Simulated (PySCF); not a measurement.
Atomic calculation, with input and output: Pt²⁺

System: Pt²⁺, configuration 1s2 2s2 2p6 3s2 3p6 3d10 4s2 4p6 4d10 4f14 5s2 5p6 5d7 6p1, multiplicity 5.
Method: unrestricted PBE, x2c-TZVPPall, spin-free X2C-1e, Gaussian nucleus (PySCF).

## Key numbers

```tsv
quantity	value
outcome	converged
total energy	−18414.3537 hartree
⟨S²⟩	6.001
⟨L²⟩	13.61
SCF iterations	8
hardware	1 CPU thread, shared host
CPU time	6.8 s (integrals apart)
```

## Notes

The driver held the occupations shell by shell, and empty s levels lie below the filled 6p. This is not the ground configuration of the species. ⟨L²⟩ departs from that of the intended term, so the determinant mixes terms.

## Input file
```python
from pyscf import gto, scf, dft, mp, cc
import basis_set_exchange as bse
mol = gto.M(atom="Pt 0 0 0", charge=2, spin=4, symmetry="D2h",
            basis=gto.basis.parse(bse.get_basis("x2c-TZVPPall", elements=["Pt"], fmt="nwchem")),
            nucmod="G")
mf = dft.UKS(mol, xc="PBE").sfx2c1e()
mf.irrep_nelec = {'Ag': (11, 10), 'B1g': (3, 3), 'B2g': (3, 2), 'B3g': (3, 2), 'Au': (1, 1), 'B1u': (6, 6), 'B2u': (7, 6), 'B3u': (6, 6)}
mf.kernel()
```

The script is an equivalent of what the driver set up; the driver started from orbitals of its own, so the log can be shorter than this script's would be, and it computed the properties (radii, ⟨L²⟩, response) afterwards. It held the occupations shell by shell, which the script's counts by irreducible representation don't always enforce.

## The program's output (extracts)
```
damping factor = 0
level_shift factor = 0
DIIS = <class 'pyscf.scf.diis.CDIIS'>
diis_start_cycle = 1
diis_space = 10
diis_damp = 0
SCF conv_tol = 1e-09
SCF conv_tol_grad = None
number electrons alpha = 40  beta = 36
XC functionals = PBE
    J. P. Perdew, K. Burke, and M. Ernzerhof.,  Phys. Rev. Lett. 77, 3865 (1996)
    J. P. Perdew, K. Burke, and M. Ernzerhof.,  Phys. Rev. Lett. 78, 1396 (1997)
    J. P. Perdew, K. Burke, and M. Ernzerhof.,  Phys. Rev. Lett. 77, 3865 (1996)
    J. P. Perdew, K. Burke, and M. Ernzerhof.,  Phys. Rev. Lett. 78, 1396 (1997)
cycle= 1 E= -18414.3487999626  delta_E= -0.0318  |g|= 0.261  |ddm|= 0.421
cycle= 2 E= -18414.3484593955  delta_E= 0.000341  |g|= 0.251  |ddm|= 0.205
cycle= 3 E= -18414.353612176  delta_E= -0.00515  |g|= 0.0159  |ddm|= 0.115
cycle= 4 E= -18414.3536641521  delta_E= -5.2e-05  |g|= 0.00361  |ddm|= 0.0161
cycle= 5 E= -18414.3536688053  delta_E= -4.65e-06  |g|= 0.00078  |ddm|= 0.00605
cycle= 6 E= -18414.3536696155  delta_E= -8.1e-07  |g|= 0.000534  |ddm|= 0.00403
cycle= 7 E= -18414.3536697118  delta_E= -9.63e-08  |g|= 2.94e-05  |ddm|= 0.000957
cycle= 8 E= -18414.3536697123  delta_E= -4.87e-10  |g|= 4.45e-06  |ddm|= 8.19e-05
converged SCF energy = -18414.3536697123  <S^2> = 6.0008396  2S+1 = 5.0003358
```

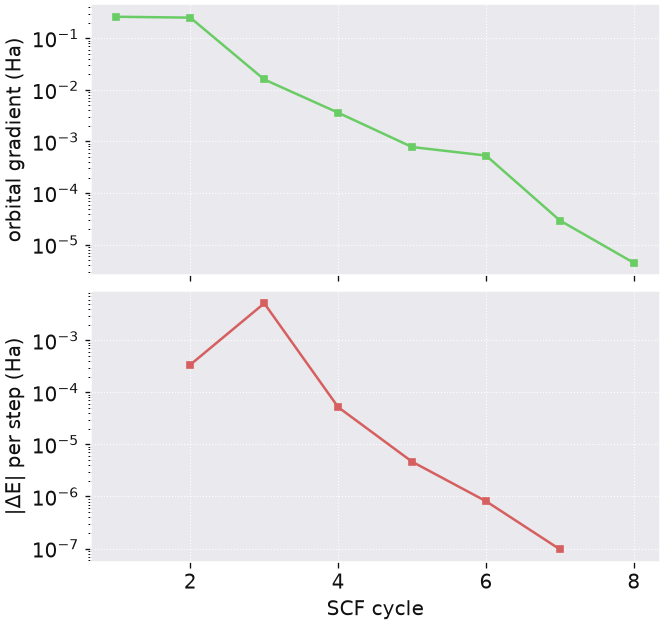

*Convergence: orbital gradient and change of the energy from step to step (the smallest changes aren't drawn) against the SCF cycle.*

The residual falls almost steadily, with no more than small rises or pauses. It goes from 0.26 to 4.5×10⁻⁶ in 8 steps.

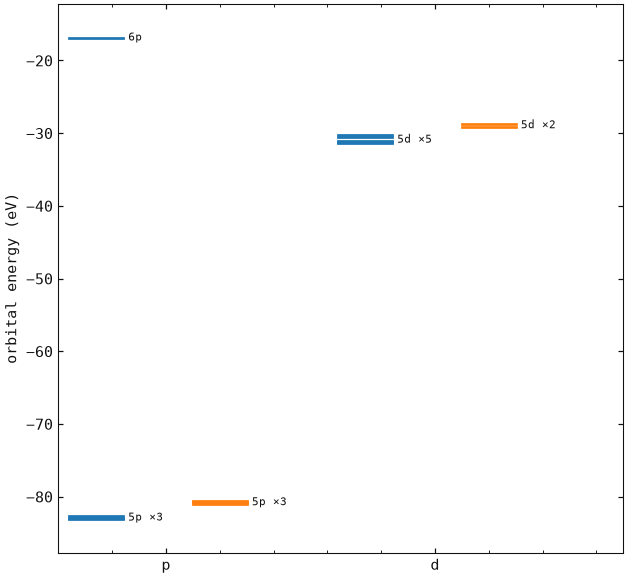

*Orbital energies of the mean field, from the top down to −83.1 eV, by angular momentum, α spin at the left of each column and β at the right; ×n counts the orbitals under one label. Empty levels that the record names by l alone aren't drawn.*

The highest filled orbital is 6p α at −16.8 eV, the lowest empty one d β at −28.2 eV.
